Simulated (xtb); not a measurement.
# Run report: BSiH3BrOF (charge +1), energy and gradient calculation

System: BSiH3BrOF, charge +1, multiplicity 2.
Method: GFN2-xTB (xtb 6.7.1).

The geometry is that of the parent species in another charge or spin state. The geometry comes from this level: PBE0-D4/def2-TZVP.

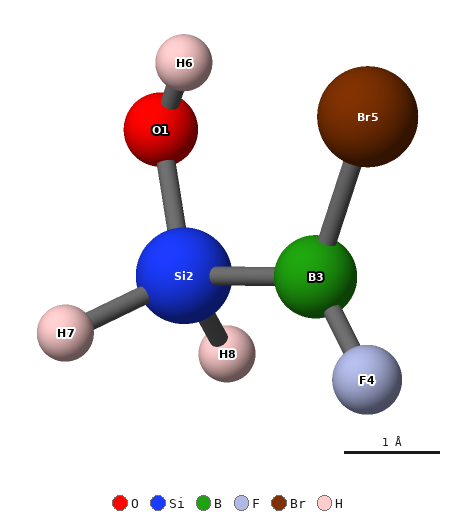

Fig. 1: The input geometry (ball-and-stick view, seen at a tilt; atoms are numbered from 1 in the order of the input).

Input file (input.xyz):
```
8
BBrFH3OSi
O      0.059200     0.300500     1.758000
Si     0.621200    -0.458400     0.409800
B     -0.513200     0.046000    -1.197500
F     -0.434700    -0.531600    -2.372400
Br    -1.779400     1.496900    -1.024900
H     -0.468400     1.089300     1.614900
H      2.029900    -0.076900     0.105800
H      0.577500    -1.922800     0.650400
```

File input.inp:
```
$chrg 1
$spin 1
$end
```

Hardware: 1 thread of AMD EPYC (Zen 5), 16 GiB of memory available, shared host.

Run as:
```bash
xtb input.xyz -I input.inp --gfn2 --grad --parallel 1 | tee run.log
```

The program's output:
```
* xtb version 6.7.1
   ID    Z sym.   atoms
    1    8 O      1
    2   14 Si     2
    3    5 B      3
    4    9 F      4
    5   35 Br     5
    6    1 H      6-8

           -------------------------------------------------
          |                Calculation Setup                |
           -------------------------------------------------

          program call               : xtb input.xyz -I input.inp --gfn2 --grad --parallel 1
          coordinate file            : input.xyz
          omp threads                :                     1

           -------------------------------------------------
          |                 G F N 2 - x T B                 |
           -------------------------------------------------

      * Hamiltonian:
        H0-scaling (s, p, d)           1.850000    2.230000    2.230000
        zeta-weighting                 0.500000
      * Dispersion:
        s8                             2.700000
        a1                             0.520000
        a2                             5.000000
        s9                             5.000000
      * Repulsion:
        kExp                           1.500000    1.000000
        rExp                           1.000000
      * Coulomb:
        alpha                          2.000000
        third order                    shell-resolved
        anisotropic                    true
        a3                             3.000000
        a5                             4.000000
        cn-shift                       1.200000
        cn-exp                         4.000000
        max-rad                        5.000000

          ...................................................
          :                      SETUP                      :
          :.................................................:
          :  # basis functions                  35          :
          :  # atomic orbitals                  33          :
          :  # shells                           15          :
          :  # electrons                        29          :
          :  max. iterations                   250          :
          :  Hamiltonian                  GFN2-xTB          :
          :  restarted?                      false          :
          :  GBSA solvation                  false          :
          :  PC potential                    false          :
          :  electronic temp.          300.0000000     K    :
          :  accuracy                    1.0000000          :
          :  -> integral cutoff          0.2500000E+02      :
          :  -> integral neglect         0.1000000E-07      :
          :  -> SCF convergence          0.1000000E-05 Eh   :
          :  -> wf. convergence          0.1000000E-03 e    :
          :  Broyden damping             0.4000000          :
          :  net charge                          1          :
          :  unpaired electrons                  1          :
          ...................................................

 iter      E             dE          RMSdq      gap      omega  full diag
   1    -16.7964031 -0.167964E+02  0.964E+00    2.94       0.0  T
   2    -16.6111188  0.185284E+00  0.939E+00    1.63       1.0  T
   3    -16.9691239 -0.358005E+00  0.534E+00    2.72       1.0  T
   4    -17.0435958 -0.744719E-01  0.266E+00    2.65       1.0  T
   5    -17.0379516  0.564418E-02  0.141E+00    2.95       1.0  T
   6    -17.0476193 -0.966766E-02  0.783E-01    2.77       1.0  T
   7    -17.0474911  0.128207E-03  0.385E-01    2.78       1.0  T
   8    -17.0478131 -0.322056E-03  0.195E-01    2.75       1.0  T
   9    -17.0478185 -0.535313E-05  0.125E-01    2.75       1.0  T
  10    -17.0478340 -0.155685E-04  0.680E-02    2.75       1.0  T
  11    -17.0478390 -0.491586E-05  0.405E-02    2.75       1.0  T
  12    -17.0478404 -0.142291E-05  0.193E-02    2.75       1.8  T
  13    -17.0478406 -0.208521E-06  0.117E-02    2.75       3.0  T
  14    -17.0478408 -0.220430E-06  0.628E-03    2.75       5.6  T
  15    -17.0478409 -0.774090E-07  0.218E-03    2.75      16.2  T
  16    -17.0478409 -0.210356E-08  0.118E-03    2.75      30.0  T
  17    -17.0478409 -0.312446E-08  0.513E-04    2.75      68.9  T
  18    -17.0478409 -0.228731E-09  0.388E-04    2.75      91.1  T

   *** convergence criteria satisfied after 18 iterations ***

         #    Occupation            Energy/Eh            Energy/eV
      -------------------------------------------------------------
         1        2.0000           -1.0646613             -28.9709
       ...           ...                  ...                  ...
         9        2.0000           -0.7163498             -19.4929
        10        2.0000           -0.7021715             -19.1071
        11        2.0000           -0.7006214             -19.0649
        12        2.0000           -0.6613151             -17.9953
        13        2.0000           -0.6573583             -17.8876
        14        1.9999           -0.6360137             -17.3068
        15        1.0001           -0.6174387             -16.8014 (HOMO)
        16                         -0.5164359             -14.0529 (LUMO)
        17                         -0.4107654             -11.1775
        18                         -0.3787131             -10.3053
        19                         -0.3672481              -9.9933
        20                         -0.3250030              -8.8438
       ...                                ...                  ...
        33                          0.5111449              13.9090
      -------------------------------------------------------------
                  HL-Gap            0.1010027 Eh            2.7484 eV
             Fermi-level           -0.5968317 Eh          -16.2406 eV

 SCC (total)                   0 d,  0 h,  0 min,  0.004 sec
 SCC setup                      ...        0 min,  0.000 sec (  1.026%)
 Dispersion                     ...        0 min,  0.000 sec (  0.490%)
 classical contributions        ...        0 min,  0.000 sec (  0.223%)
 integral evaluation            ...        0 min,  0.001 sec ( 12.969%)
 iterations                     ...        0 min,  0.003 sec ( 62.322%)
 molecular gradient             ...        0 min,  0.001 sec ( 21.607%)
 printout                       ...        0 min,  0.000 sec (  1.203%)

         :::::::::::::::::::::::::::::::::::::::::::::::::::::
         ::                     SUMMARY                     ::
         :::::::::::::::::::::::::::::::::::::::::::::::::::::
         :: total energy             -16.977307194520 Eh    ::
         :: gradient norm              0.089056811826 Eh/a0 ::
         :: HOMO-LUMO gap              2.748423712021 eV    ::
         ::.................................................::
         :: SCC energy               -17.047836975417 Eh    ::
         :: -> isotropic ES            0.160625100171 Eh    ::
         :: -> anisotropic ES         -0.000325960070 Eh    ::
         :: -> anisotropic XC         -0.007622999723 Eh    ::
         :: -> dispersion             -0.004135264391 Eh    ::
         :: repulsion energy           0.070529780897 Eh    ::
         :: add. restraining           0.000000000000 Eh    ::
         :: total charge               1.000000000000 e     ::
         :::::::::::::::::::::::::::::::::::::::::::::::::::::

           -------------------------------------------------
          |                Property Printout                |
           -------------------------------------------------

    * Orbital Energies and Occupations

         #    Occupation            Energy/Eh            Energy/eV
      -------------------------------------------------------------
         1        2.0000           -1.0646613             -28.9709
       ...           ...                  ...                  ...
         3        2.0000           -0.9992336             -27.1905
         4        2.0000           -0.8618080             -23.4510
         5        2.0000           -0.7920308             -21.5523
         6        2.0000           -0.7749473             -21.0874
         7        2.0000           -0.7713238             -20.9888
         8        2.0000           -0.7622114             -20.7408
         9        2.0000           -0.7163498             -19.4929
        10        2.0000           -0.7021715             -19.1071
        11        2.0000           -0.7006214             -19.0649
        12        2.0000           -0.6613151             -17.9953
        13        2.0000           -0.6573583             -17.8876
        14        1.9999           -0.6360137             -17.3068
        15        1.0001           -0.6174387             -16.8014 (HOMO)
        16                         -0.5164359             -14.0529 (LUMO)
        17                         -0.4107654             -11.1775
        18                         -0.3787131             -10.3053
        19                         -0.3672481              -9.9933
        20                         -0.3250030              -8.8438
        21                         -0.2589020              -7.0451
        22                         -0.2545521              -6.9267
        23                         -0.2005412              -5.4570
        24                         -0.1925373              -5.2392
        25                         -0.1833883              -4.9903
        26                         -0.1339671              -3.6454
       ...                                ...                  ...
        33                          0.5111449              13.9090
      -------------------------------------------------------------
                  HL-Gap            0.1010027 Eh            2.7484 eV
             Fermi-level           -0.5968317 Eh          -16.2406 eV

     #   Z          covCN         q      C6AA      α(0)
     1   8 O        1.575    -0.373    20.389     6.093
     2  14 Si       3.539     0.540    98.326    19.116
     3   5 B        2.485     0.403    17.621     7.383
     4   9 F        0.751    -0.126    10.499     3.827
     5  35 Br       0.903     0.074   182.877    21.804
     6   1 H        0.811     0.369     0.545     1.159
     7   1 H        0.910     0.061     2.190     2.315
     8   1 H        0.912     0.053     2.287     2.365

 Mol. C6AA /au·bohr⁶  :       1498.672671
 Mol. C8AA /au·bohr⁸  :      68759.723364
 Mol. α(0) /au        :         64.062100

Wiberg/Mayer (AO) data.
largest (>0.10) Wiberg bond orders for each atom

 ---------------------------------------------------------------------------
     #   Z sym  total        # sym  WBO       # sym  WBO       # sym  WBO
 ---------------------------------------------------------------------------
     1   8 O    2.347 --     2 Si   1.389     6 H    0.833
     2  14 Si   3.666 --     1 O    1.389     8 H    0.842     7 H    0.815
                             3 B    0.547
     3   5 B    3.296 --     5 Br   1.339     4 F    1.303     2 Si   0.547
     4   9 F    1.398 --     3 B    1.303
     5  35 Br   1.550 --     3 B    1.339
     6   1 H    0.864 --     1 O    0.833
     7   1 H    0.991 --     2 Si   0.815
     8   1 H    0.995 --     2 Si   0.842
 ---------------------------------------------------------------------------

Topologies differ in total number of bonds
Writing topology from bond orders to xtbtopo.mol

molecular dipole:
                 x           y           z       tot (Debye)
 q only:        0.022       0.249      -0.110
   full:       -0.127       0.119      -0.820       2.131
molecular quadrupole (traceless):
                xx          xy          yy          xz          yz          zz
 q only:        1.840      -3.491       1.687       0.560      -0.051      -3.528
  q+dip:        1.861      -0.874       0.872       0.964      -0.458      -2.733
   full:        2.112      -1.343       0.485       2.096      -1.153      -2.597

           -------------------------------------------------
          | TOTAL ENERGY              -16.977307194520 Eh   |
          | GRADIENT NORM               0.089056811826 Eh/α |
          | HOMO-LUMO GAP               2.748423712021 eV   |
           -------------------------------------------------

------------------------------------------------------------------------
------------------------------------------------------------------------
 total:
 *  cpu-time:     0 d,  0 h,  0 min,  0.010 sec
 * ratio c/w:     1.000 speedup
 SCF:
 *  cpu-time:     0 d,  0 h,  0 min,  0.004 sec
 * ratio c/w:     1.000 speedup
```

Standard error:
```
normal termination of xtb
```

Results in brief:

| quantity | value |
| --- | --- |
| outcome | converged |
| electrons treated | 29 |
| total energy | −16.977307 hartree |
| dispersion energy | −0.004135 hartree |
| basis functions | 35 |
| largest force | 2.510 eV/Å |
| peak memory | 0.07 GiB |
